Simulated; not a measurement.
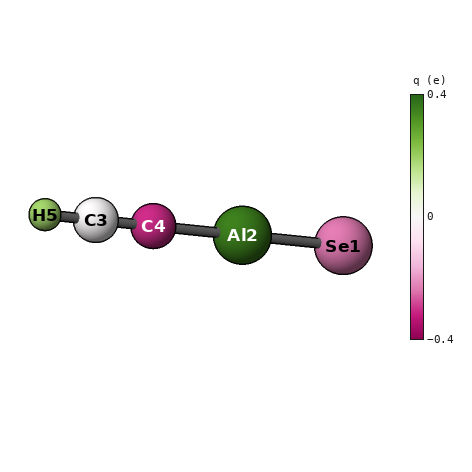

Atoms are coloured by their Mulliken charges. Computed geometry: PBE0-D4/def2-TZVP optimisation. No frequency run is at hand to confirm it as a minimum. Method: RKS PBE0-D4/def2-TZVP.

**Which atom carries the highest charge (most positive or least negative)?**

Al2 (0.35 e).

**And the lowest?**

C4 (−0.31 e).

List the Mulliken charges.

```json
{"atom": "Se1", "value (e)": "−0.23"}
{"atom": "Al2", "value (e)": "0.35"}
{"atom": "C3", "value (e)": "−0.01"}
{"atom": "C4", "value (e)": "−0.31"}
{"atom": "H5", "value (e)": "0.19"}
```

Mulliken values depend strongly on the basis set and can even reverse the polarity of a bond.

Run time: the PBE0-D4/def2-TZVP run behind this (5 atoms in its input) needed 12 s of wall time on 2 threads of Intel Xeon Platinum 8559C. The host was shared, so the time is rough. The program was a development build.
